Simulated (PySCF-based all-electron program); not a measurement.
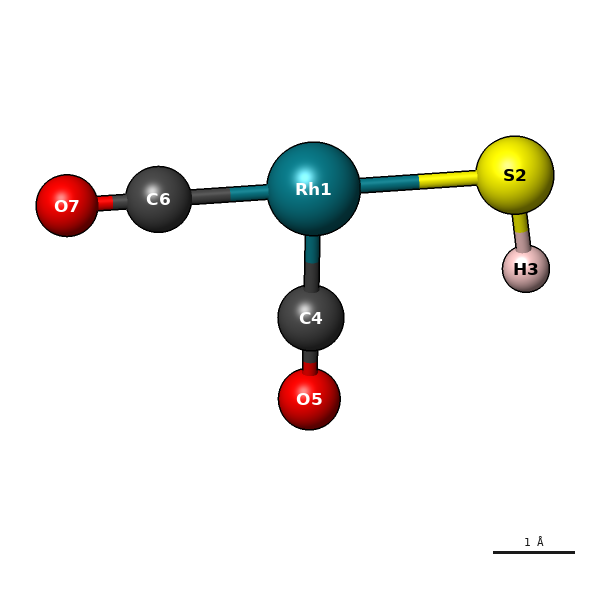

Figure drawn from computed geometries-based all-electron program.

The atoms are numbered. The species is neutral and a spin singlet. Geometry: a fixed input geometry, not necessarily a minimum.

What are the angles S2–Rh1–C4, S2–Rh1–C6, C4–Rh1–C6, Rh1–S2–H3, Rh1–C4–O5, Rh1–C6–O7?

```json
{"angle": "S2–Rh1–C4", "degrees": "90.0"}
{"angle": "S2–Rh1–C6", "degrees": "180.0"}
{"angle": "C4–Rh1–C6", "degrees": "90.0"}
{"angle": "Rh1–S2–H3", "degrees": "97.0"}
{"angle": "Rh1–C4–O5", "degrees": "180.0"}
{"angle": "Rh1–C6–O7", "degrees": "180.0"}
```
